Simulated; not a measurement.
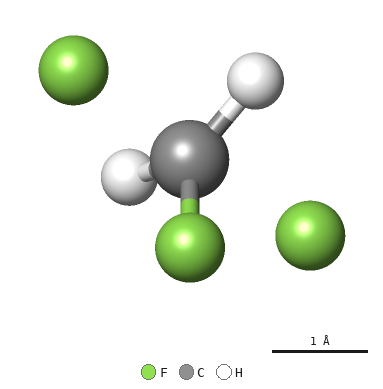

This is the input geometry for a saddle-point search of CH₂F₃ (charge −1) (coarse preliminary run). A ball-and-stick model, seen from a free direction.

The reaction that was planned forms C2–F4 and breaks F1–C2 (atoms numbered from 1 in input order).

Theory: RKS PBE0-D4/def2-SVPD.

Input
```yaml
crystal:
  periodic: [false, false, false]
  atoms:
    - {symbol: F, position_ang: [-1.410398, -0.978303, -0.095608]}
    - {symbol: C, position_ang: [-0.025185, -0.012892, 0.011212]}
    - {symbol: F, position_ang: [0.353804, -0.210842, -1.261389]}
    - {symbol: F, position_ang: [1.343892, 1.030424, 0.367976]}
    - {symbol: H, position_ang: [-0.644631, 0.852896, 0.216631]}
    - {symbol: H, position_ang: [0.382617, -0.681284, 0.761179]}
basis:
  gaussian: {orbitals: def2-SVPD}
total_charge: -1
hamiltonian: {xc: pbe0, dispersion: d4}
saddle:
  f_tol: 0.04
  max_steps: 70
  order_check: false
  mode_guess:
    - [-0.8188, -0.5706, -0.0631]
    - [1.5976, 1.1641, 0.2661]
    - [0.0000, 0.0000, 0.0000]
    - [-0.7788, -0.5935, -0.2030]
    - [0.0000, 0.0000, 0.0000]
    - [0.0000, 0.0000, 0.0000]
```

### What does the optimiser find from here?

The search converged after 7 steps with a largest force component of 0.016 eV/Å and a curvature of −13.20 eV/Å² along the mode that it followed. The atom that moves furthest after the best rigid fit is F1 (0.080 Å). By element the largest moves are F 0.080 Å, C 0.028 Å, H 0.016 Å. Among the contacts that change: F1–C2 1.692 → 1.797 Å, C2–F4 1.758 → 1.798 Å, C2–F3 1.343 → 1.327 Å.

The structure at the end:

```xyz
6

F    -1.4782   -1.0200   -0.0853
C    -0.0013    0.0004    0.0036
F     0.3574   -0.2068   -1.2568
F     1.3925    1.0696    0.3867
H    -0.6479    0.8441    0.2041
H     0.3775   -0.6873    0.7477
```

The end point in the same view:

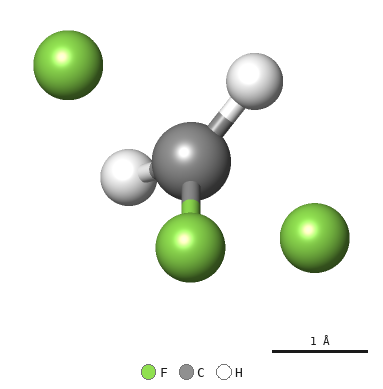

Timing: the run behind this (6 atoms in its input) took 18 s on 4 threads (processor not recorded). The program was a development build.
